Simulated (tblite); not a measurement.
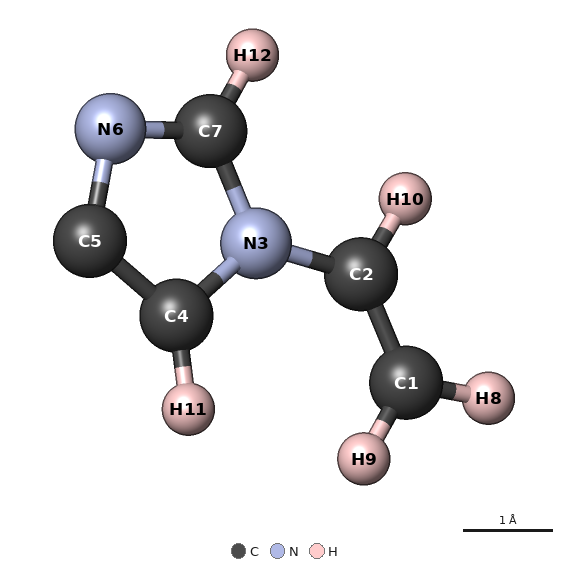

Numbered structure. Charge 0, doublet. The computed structure is the end point of a GFN2-xTB optimisation. A GFN2-xTB frequency run at this geometry shows a minimum.

Give the bond lengths.

```
  bond  length (Å)     order
 C1–C2       1.324    double
 C1–H8       1.074    single
 C1–H9       1.075    single
 C2–N3       1.387    single
C2–H10       1.083    single
 N3–C4       1.389  aromatic
 N3–C7       1.366  aromatic
 C4–C5       1.354  aromatic
C4–H11       1.067    single
 C5–N6       1.333  aromatic
 N6–C7       1.304  aromatic
C7–H12       1.072    single
```

Run time: the GFN2-xTB harmonic vibrations run behind this (12 atoms in its input) took 0.2 s of wall time on one thread of Arm Neoverse V2, with a peak memory of 0.18 GiB. The host was shared, so the time is rough.
